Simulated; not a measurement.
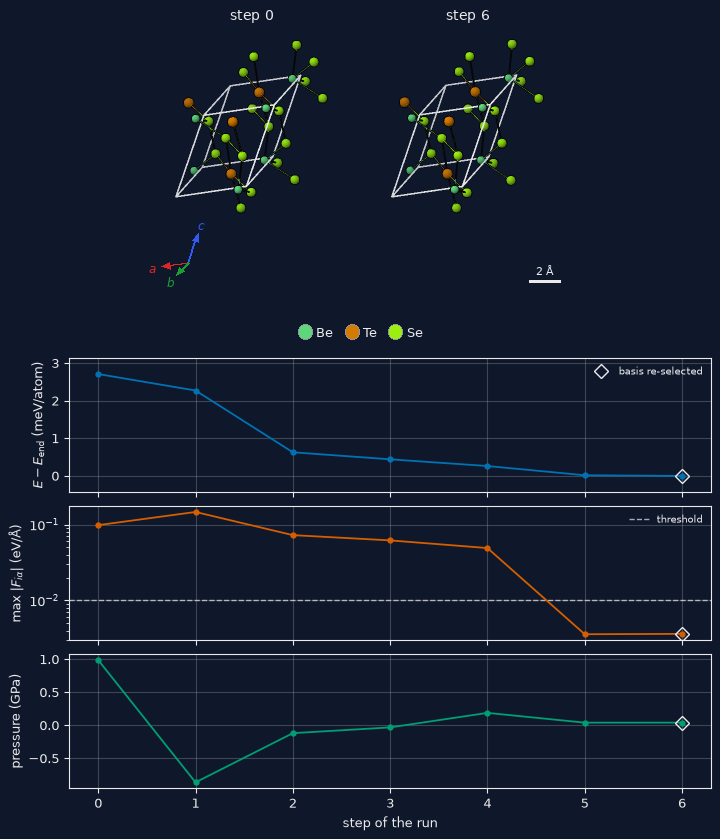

First and last geometry of a relaxation of solid BeTeSe$_{4}$ (built on the WOF4-79 type type), with the history of the run. Style: ball-and-stick. Shown: the cell of the calculation, from a free direction.

Theory: DFT, r2SCAN+rVV10, plane waves, PAW.

The input:
```yaml
crystal:
  lattice:
    - [-3.0977712782, 3.0977712782, 3.5476365693]
    - [3.0977712782, -3.0977712782, 3.5476365693]
    - [3.0977712782, 3.0977712782, -3.5476365693]
  atoms:
    - { symbol: Be, position: [0.0845735706, 0.0845735706, 0.0] }
    - { symbol: Te, position: [0.4277335044, 0.4277335044, 0.0] }
    - { symbol: Se, position: [0.5979764378, 0.8174440766, 0.6020275569] }
    - { symbol: Se, position: [-0.0040511191, 0.5979764378, 0.7805323612] }
    - { symbol: Se, position: [0.8174440766, 0.2154165197, 0.2194676388] }
    - { symbol: Se, position: [0.2154165197, -0.0040511191, 0.3979724431] }
kpoints:
  mp_grid: { grid: [6, 6, 6] }
hamiltonian:
  xc: r2scan
  dispersion: rvv10
scf:
  occupations: { method: fermi_dirac, width: 0.03 }
relax:
  f_tol: 0.01
  cell: {}
  max_steps: 120
```

Command:
```bash
dft run input.yaml --threads 2 --pin off --max-ram 2211MiB --backend cpu --events-out ev --progress --plain --runs-dir out
```

Read the history and describe the run.

It converged. The largest moves relative to the cell, 0.037 Å, are those of Se3, Se4, Se5 and Se6. Se4 goes roughly along [1 −2 −3]. Largest moves by element: Se 0.037 Å, Be 0.032 Å, Te 0.016 Å. Cell: a = b = c 5.637 → 5.664 Å (+0.5 %), α 113.3° → 113.1°, β 113.3° → 113.1°, γ 102.0° → 102.4°. Volume +1.6 %. Near-neighbour distances that change, for instance: Se3–Se6 2.615 → 2.576 Å, Be1–Se3 2.357 → 2.377 Å. Bond angles that change, for instance: Se3–Be1–Se6 115.3° → 118.2°. The space group stays I4 (No. 79). After 5 accepted moves (6 points after the start) the energy has fallen by 2.7 meV per atom. The largest force component goes from 0.099 to 0.0036 eV/Å. Pressure: 0.99 GPa at the start and 0.04 GPa at the end. At 1 point the geometry stayed and the basis and grid were re-selected for the new cell (energy shift of less than 0.05 meV per atom at most each time).

| step | E − E(0), meV/atom | largest force component, eV/Å | pressure, GPa | volume, Å³/atom | note |
| --- | --- | --- | --- | --- | --- |
| 0 | 0.00 | 0.0986 | 0.99 | 22.696 |  |
| 1 | -0.44 | 0.1470 | -0.86 | 23.502 |  |
| 2 | -2.08 | 0.0727 | -0.12 | 23.149 |  |
| 3 | -2.27 | 0.0620 | -0.03 | 23.097 |  |
| 4 | -2.45 | 0.0491 | 0.19 | 23.103 |  |
| 5 | -2.69 | 0.0036 | 0.04 | 23.053 |  |
| 6 | -2.71 | 0.0036 | 0.04 | 23.053 | same geometry, new basis |

Run time: the r2SCAN+rVV10 relaxation behind this (6 atoms in its input) took 2.3 min of wall time on 2 threads of Arm Neoverse V2, with a peak memory of 0.96 GiB. The host was shared, so the time is rough. The program was a development build.
